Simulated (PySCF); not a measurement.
## Electronic structure of At2 in real space

```xyz
2

At    0.0000    0.0000   -1.4425
At    0.0000    0.0000    1.4425
```

Core potentials replace the inner electrons of At.

All numbers below come from PBE0/cc-pVDZ(-PP), non-relativistic Hamiltonian with scalar-relativistic core potentials where named, at a bond length of 2.885 Å (PySCF 2.14.0).

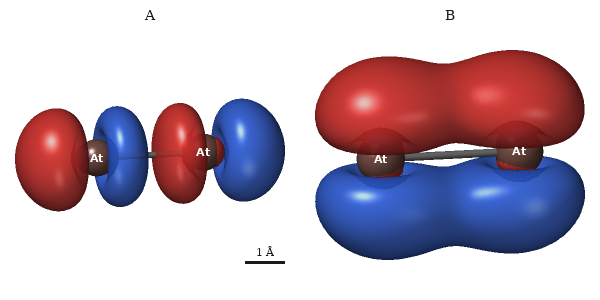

Figure 1. Two frontier orbitals, each drawn at the value that holds 80 % of its norm (blue and red are the two phases), in no order; of a degenerate pair one member is drawn.

### Label each orbital by symmetry, say whether it is occupied, and order them by energy.

Orbital B: πu, occupied, −8.41 eV; with no node between the nuclei, bonding.
Orbital A: σu, empty, −3.94 eV; antibonding, with a node between the atoms.

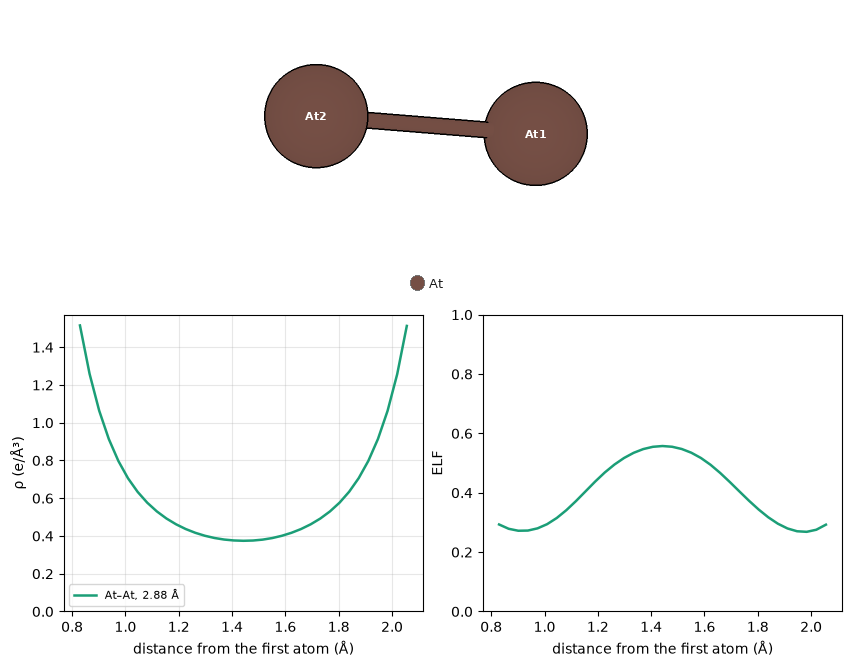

Figure 2. Electron density and ELF along straight lines between neighbouring atoms. The curves leave out the atomic cores. The structure is drawn too.

### What can be read from the curves?

At–At (2.88 Å): ρ at the midpoint is about 0.37 e/Å³; the ELF reaches about 0.55 near the midpoint.
